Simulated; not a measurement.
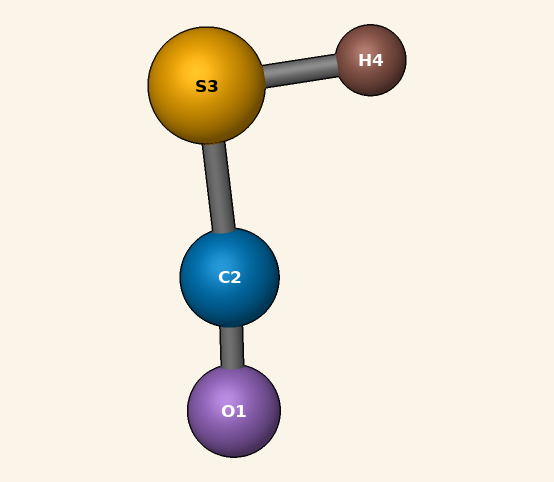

The questions are on Mulliken charges. The species has charge +1 and is a spin singlet. The computed structure is the end point of a PBE-D4/def2-SVP optimisation. No frequency run is at hand to confirm it as a minimum. Level of theory: RKS PBE-D4/def2-SVP.

> Which atom carries the highest charge (most positive or least negative)?

S3 (0.35 e).

> And the lowest?

O1 (0.20 e).

List the Mulliken charges.

```json
{"atom": "O1", "value (e)": "0.20"}
{"atom": "C2", "value (e)": "0.21"}
{"atom": "S3", "value (e)": "0.35"}
{"atom": "H4", "value (e)": "0.23"}
```

Mulliken values depend strongly on the basis set and can even reverse the polarity of a bond.

Run time: the run behind this (4 atoms in its input) needed 3.7 s of wall time on 2 threads of Intel Xeon Platinum 8488C. The host was shared, and the program was a development build.
